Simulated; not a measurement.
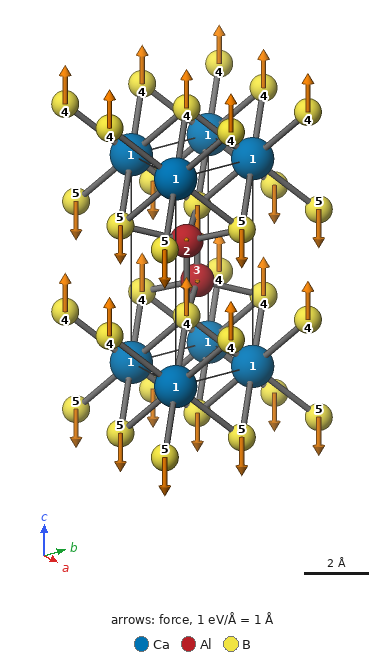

Starting geometry of solid CaAl$_{2}$B$_{2}$ (a generated structure, set up in P-3m1) with the computed forces as orange arrows. A ball-and-stick model of the cell of the calculation, reduced to other axes, seen slightly off an axis. Lengths and directions refer to the drawn axes.

All numbers below come from DFT, PAW plane waves, r2SCAN.

Input file:
```yaml
crystal:
  lattice:
    - [1.926425, 3.336661, 0.0]
    - [-1.926425, 3.336661, 0.0]
    - [0.0, 0.0, 6.665524]
  atoms:
    - { symbol: Ca, position: [0.0, 0.0, 0.0] }
    - { symbol: Al, position: [0.3333, 0.3334, 0.63] }
    - { symbol: Al, position: [0.6667, 0.6666, 0.37] }
    - { symbol: B, position: [0.3333, 0.3334, 0.27] }
    - { symbol: B, position: [0.6667, 0.6666, 0.73] }
  symmetry: { tolerance: 0.0003 }
kpoints:
  mp_grid: { grid: [5, 5, 3], shift: [0, 0, 0] }
magnetization:
  spin_polarized: false
scf:
  occupations: { method: tetrahedron_uncorrected }
hamiltonian:
  pseudopotentials: { kind: paw }
  xc: r2scan
basis:
  ecutwfc: 500
output:
  forces: true
  stress: true
  eigenvalues: true
relax:
  max_steps: 40
  cell: {}
  f_tol: 0.05
  max_displacement: 0.3
```

Run as
```bash
dft run input.yaml --threads 1 --pin off --max-ram 2560MiB --backend cpu --events-out ev --progress --plain --runs-dir out
```

Is this structure relaxed? If not, where do the atoms go?

It isn't relaxed: the largest force vector, on B atoms, is 1.26 eV/Å. The atoms end up moving mostly along the starting forces (cosine between the two patterns 1.00). The energy falls by 0.384 eV per cell of the calculation in 4 accepted moves (6 points after the start). Largest force component: 1.3 eV/Å at the start, 0.00077 eV/Å at the end. Pressure: −8.30 GPa at the start and 0.00 GPa at the end. The line search rejected the trial step at point 2 of the run. The SCF was repeated once at an unchanged geometry on a basis and grid sized afresh for the cell, which shifted the energy by 0.2 meV per cell of the calculation at most. The largest moves relative to the cell, 0.12 Å, are those of B4 and B5. B5 goes along −c. Largest moves by element: B 0.12 Å, Al 0.02 Å. Ca stays in place. The drawn cell changes as follows: a = b 3.853 → 3.725 Å (−3.3 %), c 6.666 → 6.499 Å (−2.5 %); the volume changes by −8.9 %. Some distances before and after: Al2–B4 2.400 → 2.240 Å, Al2–B5 2.322 → 2.210 Å, Ca1–B4 2.861 → 2.853 Å. Bond angles that change, for instance: B4–Al3–B5 106.7° → 103.3°, B4–Ca1–B5 95.4° → 98.5°, B4–Ca1–B4 84.6° → 81.5°. The space group stays P-3m1 (No. 164).

The run behind this (5 atoms in its input) took 21 s on one thread of Intel Xeon Platinum 8488C (Sapphire Rapids), with a peak memory of 0.58 GiB. The host was shared with other jobs. The program was a development build.
